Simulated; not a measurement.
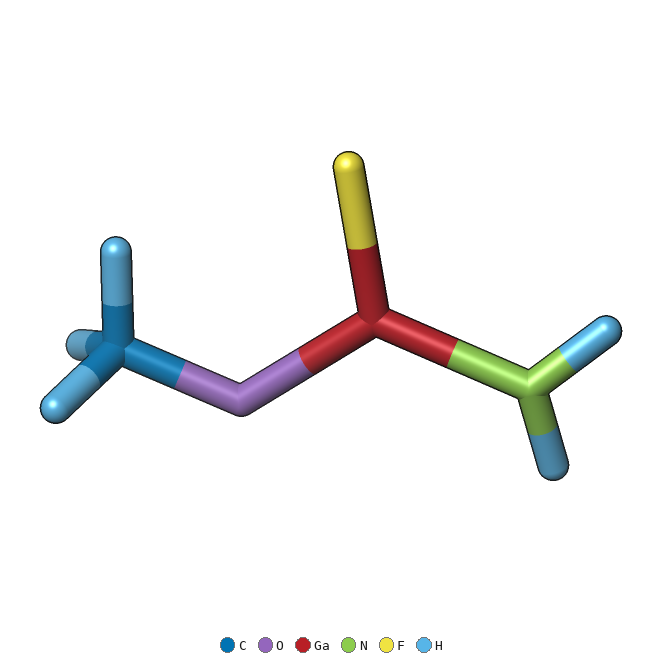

The geometry was computed by an optimisation with PBE0-D4/def2-TZVP. No frequency run is at hand to confirm it as a minimum. Level of theory: RKS PBE0-D4/def2-TZVP.

What does the calculation give?

The species is CH5FGaNO (`C[O][Ga]([NH2])[F]`).
- dipole moment: 1.70 D
- dispersion correction: −14.3 kJ/mol

The PBE0-D4/def2-TZVP relaxation behind this (10 atoms in its input) took 27 s on one NVIDIA H100 GPU, with 2 threads of AMD EPYC 7R13. The host and GPU were shared, so the time is rough. The program was a development build.
